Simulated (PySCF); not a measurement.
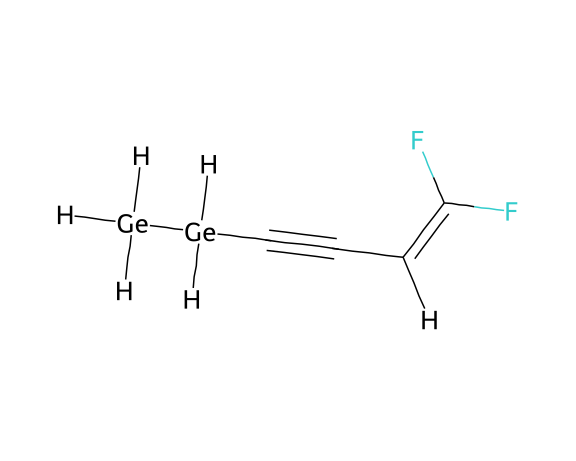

2D structure.

> Give its SMILES.

FC(F)=CC#[C][GeH2][GeH3]

> What is the molecular formula?

C4H6F2Ge2.

> An optimisation with GFN2-xTB gave a structure of which point group?

C1.

More results for the same structure follow; atom numbers are the same in all pictures, views and colours differ. The computed structure is the end point of a GFN2-xTB optimisation. No frequency run is at hand to confirm it as a minimum.

## Electronic properties

No frequency run is at hand to confirm it as a minimum. Properties computed with ωB97X-D/def2-SVPD, gas phase (PySCF 2.14.0). Excitations: vertical, linear response.

> Estimate the lowest vertical singlet excitation.

5.48 eV.

> Give the LUMO energy (Kohn–Sham orbital) at this level.

0.68 eV.

> What is the HOMO energy (Kohn–Sham orbital)?

−8.88 eV.

> What is the brightest of the 8 lowest singlets?

7.18 eV.

## Dipole moment

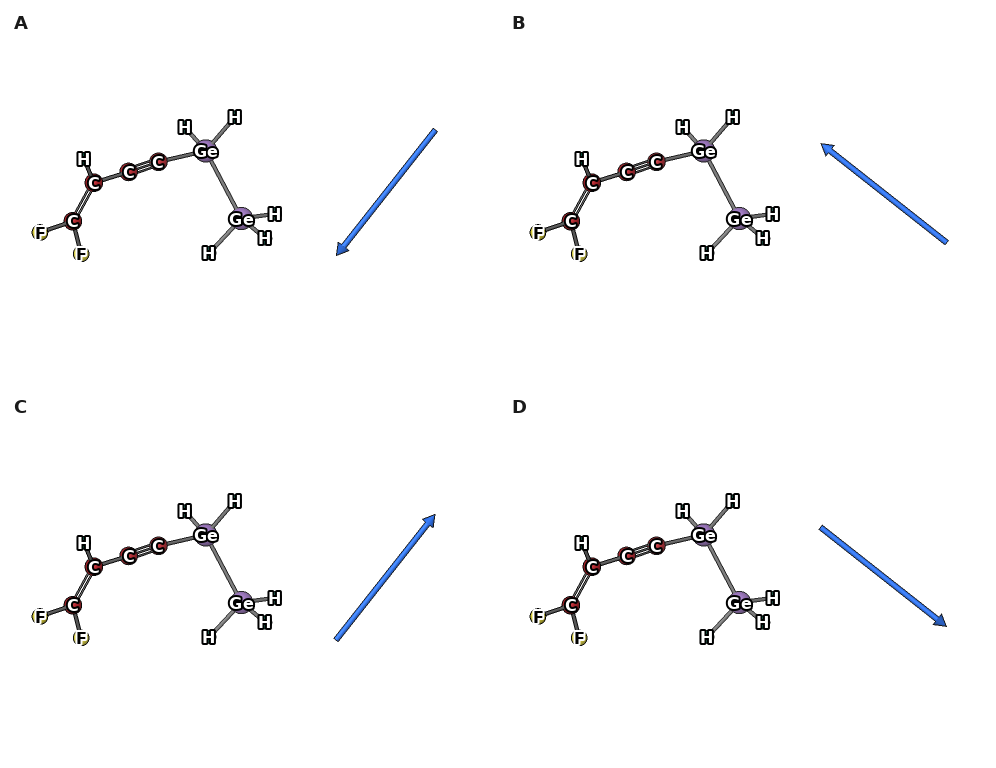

The same molecule four times, each with an arrow. No frequency run is at hand to confirm it as a minimum. Level of theory: ωB97X-D/def2-SVPD, gas phase (PySCF 2.14.0).

> Which arrow points along the dipole moment, from the negative to the positive end?

C. The dipole moment is 0.92 D.

## Polarisability

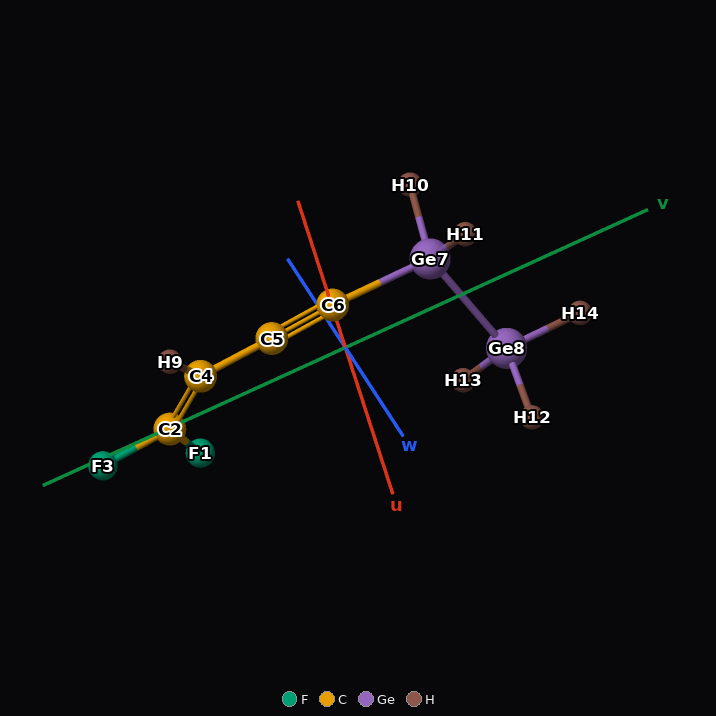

The lines u, v and w are the principal axes of the static dipole polarisability. No frequency run is at hand to confirm it as a minimum. Level of theory: ωB97X-D/def2-SVPD (PySCF 2.14.0).

> Along which axis is the molecule most polarisable, and along which least?

Most along v (nearly parallel to the C2–F3 bond), least along w.

> Give the three principal values.

u 109.2, v 158.3, w 82.9 bohr³; mean 116.8, anisotropy 66.3 bohr³.

The geometry is semi-empirical. Around Ge such bond lengths and angles can be off by a tenth of an ångström or more and by several degrees, and values that hang on the shape move with them.

The TDDFT wB97X-D/def2-SVPD run behind this (14 atoms in its input) took 2.6 min on one thread of Arm Neoverse N1, with a peak memory of 1.2 GiB. The host was shared with other jobs.
